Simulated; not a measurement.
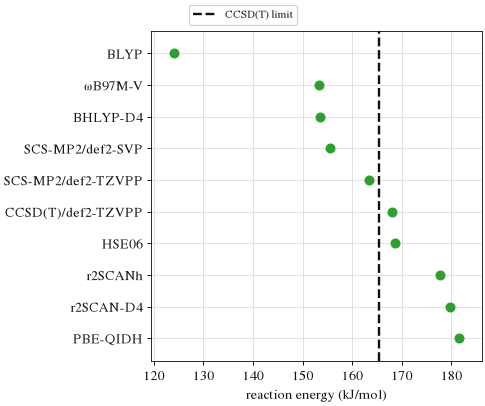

Electronic reaction energy of CH₇BGe (C[BH][GeH3]) → CH₅B (BC) + GeH₂ ([GeH2]) [singlet] (SMILES in brackets) at several levels (functionals in def2-TZVPP unless a basis is named), isolated molecules at PBE0-D4 triple-zeta geometries, minima by their frequencies, no zero-point or thermal terms. The line is frozen-core CCSD(T) at the basis limit (MP2 extrapolated from triple and quadruple zeta, plus CCSD(T) less MP2 in a smaller set). PBE-QIDH holds a correlation term that converges slowly with the basis, so part of the distance to the limit is basis error. No dispersion term is added to BLYP, HSE06, r2SCANh and PBE-QIDH. The distance of SCS-MP2/def2-SVP, SCS-MP2/def2-TZVPP and CCSD(T)/def2-TZVPP to the limit includes basis error.

**What do zero-point energy and temperature add?**

Zero-point change −11.5 kJ/mol; at 298.15 K and 1 bar the CCSD(T) limit plus thermal terms gives an enthalpy of reaction of 157.7 and a free energy of 115.7 kJ/mol (harmonic PBE0-D4 modes, ideal gas).

**Give the values.**

| level | kJ/mol | less CCSD(T) limit |
| --- | --- | --- |
| BLYP | 124.1 | −41.3 |
| ωB97M-V | 153.2 | −12.2 |
| BHLYP-D4 | 153.6 | −11.8 |
| SCS-MP2/def2-SVP | 155.5 | −9.9 |
| SCS-MP2/def2-TZVPP | 163.5 | −1.9 |
| CCSD(T)/def2-TZVPP | 168.1 | 2.7 |
| HSE06 | 168.7 | 3.3 |
| r2SCANh | 177.8 | 12.4 |
| r2SCAN-D4 | 179.7 | 14.3 |
| PBE-QIDH | 181.6 | 16.2 |
| CCSD(T) limit | 165.4 | 0.0 |

Known limits of this run: no scalar relativity up to krypton; outer-core shells are correlated without core-valence functions, which makes the correlated values less sure.
